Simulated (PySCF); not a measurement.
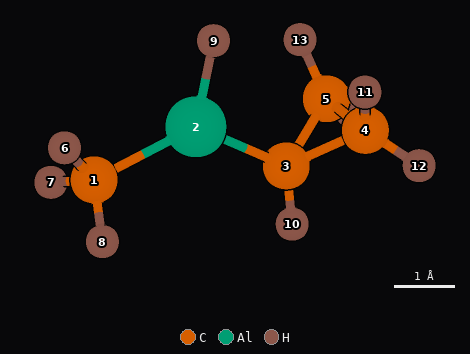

Fig. 1: The structure (ball-and-stick view, seen at a tilt; atoms are numbered from 1 in the order of the input). Sticks mark near contacts.

## NMR shielding calculation, with input and output: C4H9Al (charge +4)

The run: NMR shielding calculation of C4H9Al, charge +4. Method and program: GIAO BP86/SBKJC-VDZ NMR shielding, non-relativistic, gas phase (PySCF 2.14.0).

The run did not end well. The geometry comes from this level: GFN2-xTB.

The input:
```
{"job": {"kind": "nmr", "xc": "BP86", "basis": "SBKJC-VDZ", "pop": true, "scf": {"guess": "random", "max_cycle": 66}}, "charge": 4, "multiplicity": 1}
C      2.804953    -0.211496     0.056919
Al     0.909788     0.361729     0.212391
C     -0.759801    -0.565723    -0.319328
C     -1.846888     0.415232    -0.724421
C     -1.916828    -0.234308     0.607813
H      3.484977     0.635856     0.209534
H      3.088213    -0.971485     0.794431
H      3.043664    -0.636536    -0.925564
H      0.571196     1.744011     0.836242
H     -0.851928    -1.541459    -0.797451
H     -1.590863     1.470376    -0.742020
H     -2.555047     0.126693    -1.488113
H     -1.707945     0.391074     1.470515
H     -2.674168    -0.984436     0.786887
```

The first line tells a small driver script what to run in PySCF; the rest is the geometry in Å.

Hardware: 1 CPU thread, shared host.

Launched with:
```bash
OMP_NUM_THREADS=1 python <driver script> task.json out
```

The program's output:
```
start from random orthonormal orbitals
final grid: 105072 points
cycle   1  E = -8.9103562487  dE = -1.062e+01  |g| = 4.388e+00  |ddm| = 5.065e+02
cycle   2  E = 40.1039229925  dE =  4.901e+01  |g| = 5.349e+00  |ddm| = 3.479e+01
cycle   3  E = -12.0591177151  dE = -5.216e+01  |g| = 3.118e+00  |ddm| = 5.287e+01
cycle   4  E = 7.4581622203  dE =  1.952e+01  |g| = 6.566e+00  |ddm| = 4.622e+01
cycle   5  E = -1.8204198243  dE = -9.279e+00  |g| = 6.023e+00  |ddm| = 1.126e+01
cycle   6  E = -6.2818333208  dE = -4.461e+00  |g| = 5.494e+00  |ddm| = 2.267e+00
cycle   7  E = -7.6639478132  dE = -1.382e+00  |g| = 5.397e+00  |ddm| = 1.193e+00
cycle   8  E = -8.4389767099  dE = -7.750e-01  |g| = 5.282e+00  |ddm| = 7.026e-01
cycle   9  E = -9.0840428093  dE = -6.451e-01  |g| = 5.242e+00  |ddm| = 2.548e+00
cycle  10  E = -24.2077074628  dE = -1.512e+01  |g| = 2.636e+00  |ddm| = 1.154e+01
[... 46 cycles left out ...]
cycle  57  E = -27.2848633170  dE = -2.069e-03  |g| = 1.806e-01  |ddm| = 5.359e-01
cycle  58  E = -26.9171012931  dE =  3.678e-01  |g| = 7.395e-01  |ddm| = 1.953e+00
cycle  59  E = -26.9838833321  dE = -6.678e-02  |g| = 6.855e-01  |ddm| = 6.752e-01
cycle  60  E = -26.8668344417  dE =  1.170e-01  |g| = 7.768e-01  |ddm| = 5.635e-01
cycle  61  E = -26.8555141414  dE =  1.132e-02  |g| = 7.882e-01  |ddm| = 1.421e-01
cycle  62  E = -26.8557614880  dE = -2.473e-04  |g| = 7.879e-01  |ddm| = 1.486e-02
cycle  63  E = -26.8069089697  dE =  4.885e-02  |g| = 8.207e-01  |ddm| = 3.915e-01
cycle  64  E = -26.8495878840  dE = -4.268e-02  |g| = 8.102e-01  |ddm| = 7.085e-01
cycle  65  E = -27.0433107503  dE = -1.937e-01  |g| = 6.065e-01  |ddm| = 5.928e-01
cycle  66  E = -26.3455919716  dE =  6.977e-01  |g| = 1.062e+00  |ddm| = 2.405e+00
SCF not converged, last energy = -26.3455919716
```

Outcome:

```csv
quantity,value
outcome,not converged
total energy,−26.345592 hartree
HOMO,−30.97 eV
LUMO,−30.37 eV
wall time,18 s
peak memory,0.37 GiB
```

What went wrong:

Some settings of this run were drawn to be unusual or wrong. The run did not converge. At least one of its steps failed, so the values that rest on that step are not results.

Hardware: one thread of Intel Xeon Platinum 8488C. The machine was shared with other jobs.
